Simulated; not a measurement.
Single-point calculation of GaBH₃SCl (charge +1)

System: GaBH₃SCl, charge +1, multiplicity 2.
Method: UKS PBE1PBE/def2-mTZVP.

The geometry comes from this level: PBE0-D4/def2-TZVP.

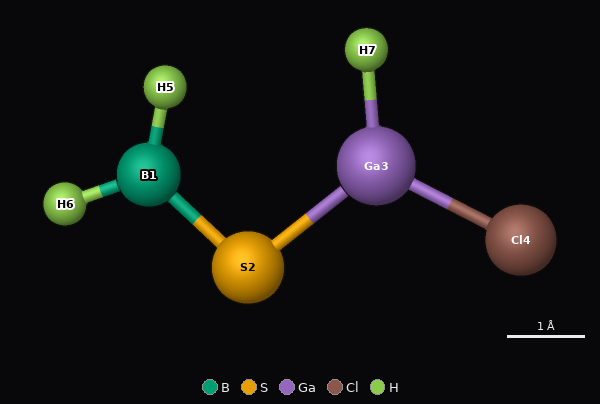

*The structure as given in the input (ball-and-stick view, seen at a tilt; atoms are numbered from 1 in the order of the input). Sticks mark near contacts.*

**Input file**
```yaml
crystal:
  periodic: [false, false, false]
  atoms:
    - {symbol: B, position_ang: [-0.699051, 1.388993, 0.445337]}
    - {symbol: S, position_ang: [-1.324094, -0.224493, 0.019196]}
    - {symbol: Ga, position_ang: [0.608501, -1.216222, -0.389916]}
    - {symbol: Cl, position_ang: [0.453144, -3.268882, -0.970613]}
    - {symbol: H, position_ang: [0.470834, 1.630190, 0.440206]}
    - {symbol: H, position_ang: [-1.503353, 2.219564, 0.736793]}
    - {symbol: H, position_ang: [1.994008, -0.529149, -0.281003]}
basis:
  gaussian: {orbitals: def2-mTZVP, point_charges: [{charge: 2.00, position_ang: [5.721, -0.217, 0.725]}]}
total_charge: 1
magnetization: {spin_polarized: true, initial_magnetization: 1}
hamiltonian: {xc: {name: PBE1PBE}}
```

Machine: 2 threads of Arm Neoverse V1, 23 GiB of memory available, shared host.

Command:
```bash
dft run in.yaml --threads 2 --pin off --events-out ev --progress --plain --max-ram 4352MiB
```

**What the program printed**
```
Error: YAML parse error: error: line 15 column 19: hamiltonian.xc: no functional is named "PBE1PBE"; the names, which are not case-sensitive, are SVWN5, SPW92, PBE, PBE0, PBEsol, revPBE, revPBE0, RPBE, rPW86-PBE, HSE06, wPBEh, LC-wPBE, HISS, HF, BLYP, B3LYP, B3LYP5, BHLYP, CAM-B3LYP, r2SCAN, r2SCANh, r2SCAN0, r2SCAN50, B97, wB97, wB97X, wB97X-V, B97M-V, wB97M-V, B2PLYP, B2GP-PLYP, PBE0-DH, PBE-QIDH
  --> <input>:15:19
   |
13 | total_charge: 1
14 | magnetization: {spin_polarized: true, initial_magnetization: 1}
15 | hamiltonian: {xc: {name: PBE1PBE}}
   |                   ^ hamiltonian.xc: no functional is named "PBE1PBE"; the names, which are not case-sensitive, are SVWN5, SPW92, PBE, PBE0, PBEsol, revPBE, revPBE0, RPBE, rPW86-PBE, HSE06, wPBEh, LC-wPBE, HISS, HF, BLYP, B3LYP, B3LYP5, BHLYP, CAM-B3LYP, r2SCAN, r2SCANh, r2SCAN0, r2SCAN50, B97, wB97, wB97X, wB97X-V, B97M-V, wB97M-V, B2PLYP, B2GP-PLYP, PBE0-DH, PBE-QIDH
```

**What the run reported**

```json
{"quantity": "outcome", "value": "refused by the program"}
```

This input holds a deliberate fault: method. The program refused the input: “YAML parse error: error: line 15 column 19: hamiltonian.xc: no functional is named "PBE1PBE" …”

Timing: the run behind this (7 atoms in its input) lasted 0.05 s of wall time on 2 threads of Arm Neoverse V1. The machine was shared, so the time is rough. The program was a development build.
